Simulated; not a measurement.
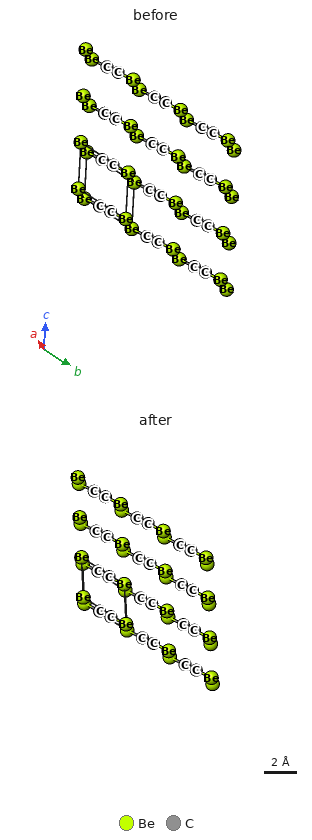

The structure of solid BeC2 (a generated structure, set up in I4/mmm) before (top) and after (bottom) a relaxation, at one scale.

A ball-and-stick model of the cell of the calculation, repeated 1 × 3 × 3 with one cell outlined, seen from a free direction.

Case: relaxed at 22 GPa.

Level of theory: DFT PBE, scalar-relativistic, plane waves, PAW.

The input:
```yaml
crystal:
  lattice:
    - [-1.94915735, 1.94915735, 2.3109539024]
    - [1.94915735, -1.94915735, 2.3109539024]
    - [1.94915735, 1.94915735, -2.3109539024]
  atoms:
    - { symbol: Be, position: [0.0, 0.0, 0.0] }
    - { symbol: C, position: [0.6347033765, 0.6347033765, 0.0] }
    - { symbol: C, position: [0.3652966235, 0.3652966235, 0.0] }
basis:
  ecutwfc: 420
kpoints:
  mp_grid: { grid: [8, 8, 8] }
hamiltonian:
  xc: pbe
scf:
  occupations: { method: fixed }
output:
  forces: true
  stress: true
  eigenvalues: true
relax:
  adjacent_minimum: "off"
  f_tol: 0.001
  max_steps: 60
  cell: { stress_tol: 0.02, p_target: 22.0 }
```

**Summarise the run.**

After 8 accepted moves (10 points after the start) the energy has risen by 0.476 eV per cell of the calculation. With the target pressure of 22 GPa, the enthalpy E + pV changes by −1.081 eV per cell of the calculation. The largest force component goes from 0.00023 to 0.0008 eV/Å. The pressure goes from 0.00 to 21.99 GPa. At 2 points the geometry stayed and the basis and grid were re-selected for the new cell (energy shift of 5.4 meV per cell of the calculation at most each time). The atoms keep their places relative to the cell (all moves are under 0.005 Å). The volume changes by −32.3 %, with a = b = c 3.597 → 3.243 Å (−9.8 %), α 114.4° → 120.9°, β 114.4° → 120.9°, γ 100.0° → 88.4°. Some distances before and after: Be1–C2 1.688 → 1.701 Å. The space group stays I4/mmm (No. 139).

Cost: the PBE cell relaxation behind this (3 atoms in its input) took 12 s on one thread (processor not recorded). The program was a development build.
